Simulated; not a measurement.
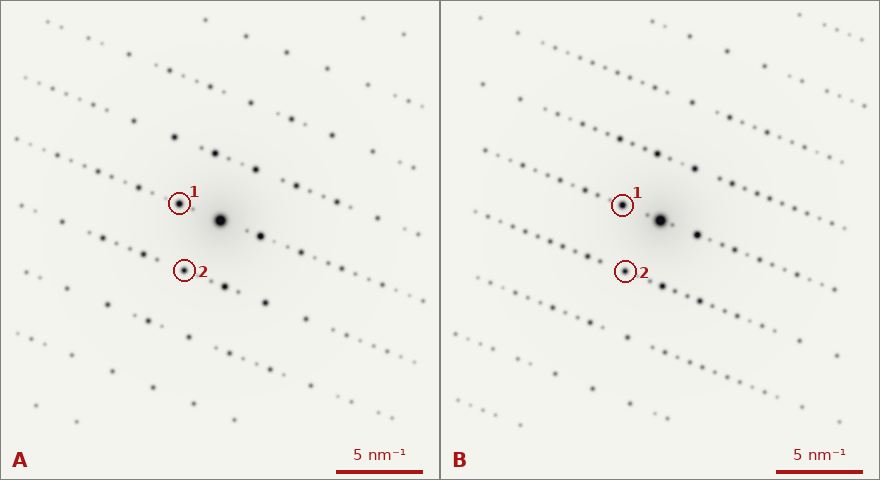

Kinematic electron diffraction patterns (200 kV, B = 0.5 Å², same scale) along [100] of the run's own cell, for the start and the end of one relaxation of Sn3O2 with DFT r2SCAN, scalar-relativistic, plane waves, PAW. k mesh 12×12×4. The start is a generated model structure, and the relaxation ends in the nearest stationary point of its symmetry, not necessarily the ground state. Spot 1 is 0 0 -3 and spot 2 is 0 1 -1 in both.

Start structure:

```
CELL_PARAMETERS angstrom
3.28543 0.00000 0.00000
-1.64272 2.84527 0.00000
0.00000 0.00000 11.73460
ATOMIC_POSITIONS crystal
Sn 0.00000 0.00000 0.00000
Sn 0.33333 0.66667 0.65923
Sn 0.66667 0.33333 0.34077
O 0.33333 0.66667 0.25058
O 0.66667 0.33333 0.74942
```

**Which pattern belongs to the start structure, and which to the relaxed one?**

A is the start: its cell gives d(1) = 3.912 Å, d(2) = 2.765 Å and an angle of 76.4°. B is the relaxed structure, with d(1) = 4.248 Å (+8.6 %), d(2) = 2.758 Å (-0.3 %) and 77.5°.

**Name reflections whose intensity changes strongly on relaxation.**

0 1 -9, 0 1 4, 0 2 9 come into sight; 0 0 11 goes from 0.92 to 9.7 % of the strongest spot; 0 1 -6 goes from 1.6 to 10 % of the strongest spot; 0 0 9 goes from 12 to 3 % of the strongest spot.

**Summarise the relaxation behind the change.**

The volume changed by +7.1 % to 23.49 Å³ an atom; with the mean shift removed, the atoms moved by up to 0.28 Å relative to the cell; the space group stayed P-3m1 (No. 164); the free energy fell by 2.8 meV an atom. Relaxed cell: a = 3.262 Å, b = 3.262 Å, c = 12.745 Å, α = 90.00°, β = 90.00°, γ = 120.00°.

Cost: the r2SCAN cell relaxation behind this (5 atoms in its input) needed 6.8 min of wall time on one thread of Intel Xeon Platinum 8259CL (Skylake/Cascade Lake), with a peak memory of 0.81 GiB. Command: `dft run input.yaml --threads 1 --pin off --max-ram 2560MiB --backend cpu --events-out ev --progress --plain --runs-dir out`. The host was shared, so the time is rough. The program was a development build.
